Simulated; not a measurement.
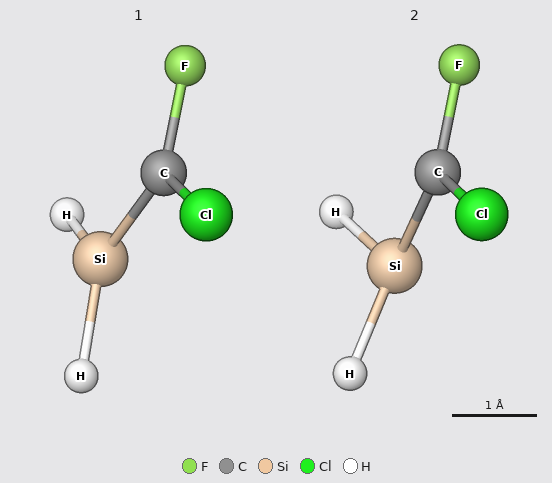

Two geometries of CH$_{2}$ClFSi, drawn at one scale. One is the start of a relaxation, the other its converged end. The picture is a ball-and-stick view, seen from a free direction.

Computed with RKS PBE0-D4/def2-TZVP. Settings: force threshold 0.005 eV/Å; at most 200 steps.

Which of the two is the end point?

Structure 1 is the relaxed one. The largest move after the best rigid fit is that of the Si atom, 0.26 Å. By element the largest moves are Si 0.26 Å, H 0.10 Å, Cl 0.03 Å, C 0.02 Å, F 0.02 Å. Among the contacts that change: C–Si 1.776 → 1.727 Å, H–Si 1.493 → 1.469 Å, C–Cl 1.736 → 1.712 Å. Among the angles between lasting bonds that change: C–Si–H 114.5° → 119.7°, C–Si–H 114.0° → 118.6°, H–Si–H 118.2° → 121.7°. The energy falls by 5.94 kJ/mol in 9 geometry steps. Largest force component: 0.59 eV/Å at the start, 0.00012 eV/Å at the end.

Cost: the PBE0-D4/def2-TZVP run behind this (6 atoms in its input) needed 37 s of wall time on 2 threads of Arm Neoverse V1. Launch command: `dft run in.yaml --threads 2 --pin off --events-out ev --progress --plain --max-ram 4352MiB`. The host was shared, so the time is rough. The program was a development build.
